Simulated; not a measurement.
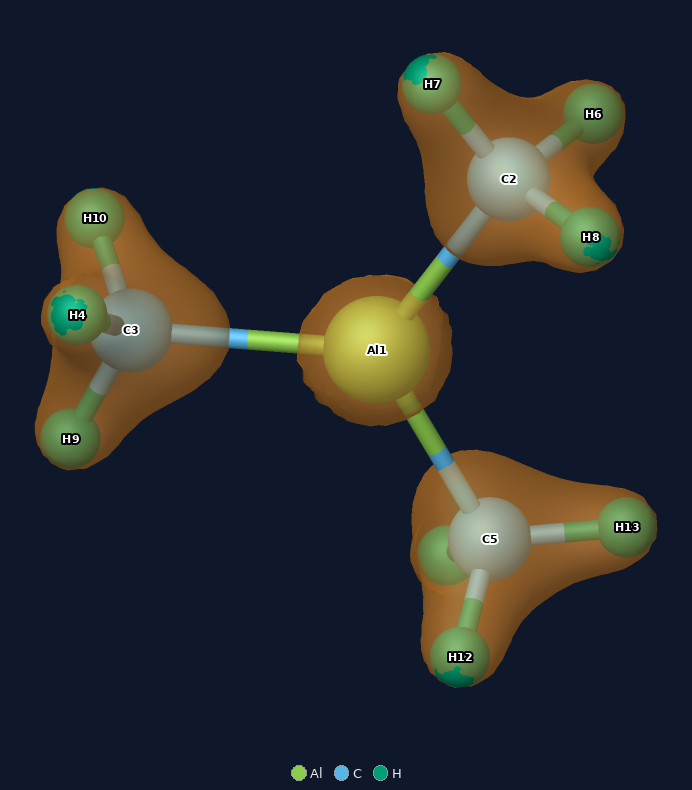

Figure 1: C3H9Al. Isosurface of the total electron density at 1 e/Å³ (orange), seen at a tilt.

The reactant side of a reaction path; geometry: PBE0-D4/def2-TZVP.

Method: RKS PBE0-D4/def2-TZVPP.

Input

```
crystal:
  periodic: [false, false, false]
  atoms:
    - {symbol: Al, position_ang: [0.001407, -0.001317, -0.000684]}
    - {symbol: C, position_ang: [0.745079, 0.599946, 1.708160]}
    - {symbol: C, position_ang: [-0.378263, -1.900329, -0.290901]}
    - {symbol: H, position_ang: [0.497692, -2.519526, -0.068387]}
    - {symbol: C, position_ang: [-0.365749, 1.299100, -1.417971]}
    - {symbol: H, position_ang: [0.049646, 1.278707, 2.215610]}
    - {symbol: H, position_ang: [0.968701, -0.218138, 2.397507]}
    - {symbol: H, position_ang: [1.667465, 1.172062, 1.557444]}
    - {symbol: H, position_ang: [-0.700343, -2.128711, -1.310066]}
    - {symbol: H, position_ang: [-1.169043, -2.242101, 0.387616]}
    - {symbol: H, position_ang: [-1.378275, 1.179645, -1.818089]}
    - {symbol: H, position_ang: [0.313510, 1.143899, -2.264798]}
    - {symbol: H, position_ang: [-0.251728, 2.336962, -1.095240]}
basis:
  gaussian: {orbitals: def2-TZVPP}
hamiltonian: {xc: pbe0, dispersion: d4}
output: {orbitals: {seedname: orbitals}}
```

Launched as:

```sh
dft run in.yaml --threads 4 --pin off --events-out ev --progress --plain --max-ram 9574MiB
```

### Which contacts does the surface bridge?

At this value the surface falls into four separate pieces. It bridges the sampled C–H (1.09 Å) contacts, where the density stays above the isovalue. It is pinched off along the sampled C–Al (1.96 Å) contacts. On the grid the lowest density along these lines, outside the cores, is 0.62 e/Å³ (C–Al, 1.96 Å) and 1.8 e/Å³ (C–H, 1.09 Å).

Time and hardware: a run of the PBE0-D4/def2-TZVPP calculation behind this (13 atoms in its input) took 2.1 s on 4 threads of Arm Neoverse V2. The host was shared with other jobs. The program was a development build.
